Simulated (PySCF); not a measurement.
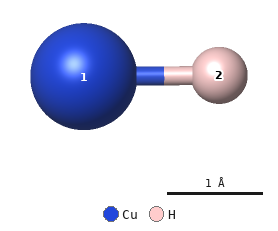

CuH, before the relaxation. A ball-and-stick model, seen at a tilt.

The start comes from GFN2-xTB.

Theory: PySCF, PBE0-D3(BJ)/def2-SVP geometry optimisation, gas phase.

```xyz
2

Cu    0.7156   -0.0058   -0.0057
H    -0.7101    0.0083   -0.0226
```

Q: Predict the outcome.

A: The largest moves after the best rigid fit, 0.025 Å, are those of Cu1 and H2. By element the largest moves are Cu 0.025 Å, H 0.025 Å. Among the contacts that change: Cu1–H2 1.426 → 1.476 Å. After 3 geometry steps the energy has fallen by 0.39 kcal/mol. The largest force component goes from 0.7 to 0.00072 eV/Å. The run took about 1.6 core-seconds on a shared host.

History of the run:

| step | E − E(0), kcal/mol | largest force component, eV/Å |
| --- | --- | --- |
| 0 | 0.00 | 0.6954 |
| 1 | -0.35 | 0.1983 |
| 2 | -0.39 | 0.0210 |
| 3 | -0.39 | 0.0007 |

Final geometry:

```xyz
2

Cu    0.7407   -0.0060   -0.0054
H    -0.7352    0.0086   -0.0229
```
